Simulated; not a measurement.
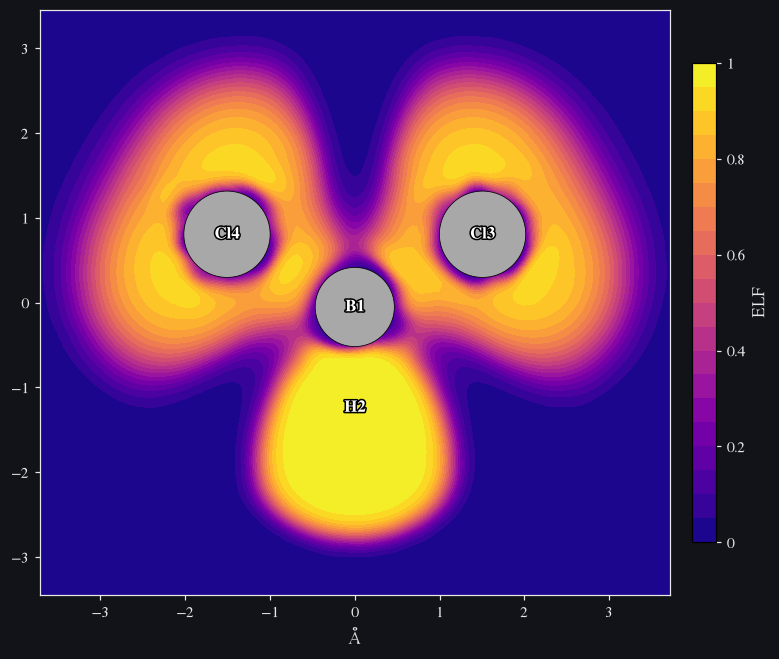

*BCl2H···CH4. Electron localisation function on the plane of atoms Cl3, B1 and Cl4. Grey discs cover the atomic cores.*

The reactant side of a reaction path; geometry: PBE0-D4/def2-TZVP.

Theory: RKS PBE0-D4/def2-TZVPP.

```yaml
atoms:
  - { symbol: B, position_ang: [-1.9698, 0.0232, -0.2969] }
  - { symbol: H, position_ang: [-2.0945, -0.6247, 0.6896] }
  - { symbol: Cl, position_ang: [-1.7782, -0.7709, -1.8265] }
  - { symbol: Cl, position_ang: [-1.9946, 1.7542, -0.1951] }
  - { symbol: H, position_ang: [0.7559, -0.5185, 0.9037] }
  - { symbol: C, position_ang: [1.5670, -0.0759, 0.3250] }
  - { symbol: H, position_ang: [2.1129, 0.6280, 0.9522] }
  - { symbol: H, position_ang: [2.2393, -0.8642, -0.0119] }
  - { symbol: H, position_ang: [1.1621, 0.4488, -0.5400] }
```

**What do the fields say about this system?**

- The plane passes through B, H and Cl nuclei.
- B–Cl (1.73 Å): the ELF peaks at about 0.90 between the atoms; a shared but strongly polarised pair.
- B–H (1.19 Å): the ELF climbs to about 1 towards the hydrogen, as it does in any bond to H (an ordinary covalent bond to hydrogen).
- The ELF also peaks beside Cl4 and Cl3, away from the bonds: lone-pair regions.

Run time: the PBE0-D4/def2-TZVPP run behind this (9 atoms in its input) took 1.7 s on 4 threads of virtual AMD Turin. The command was `dft run in.yaml --threads 4 --pin off --events-out ev --progress --plain --max-ram 9574MiB`. The host was shared with other jobs. The program was a development build.
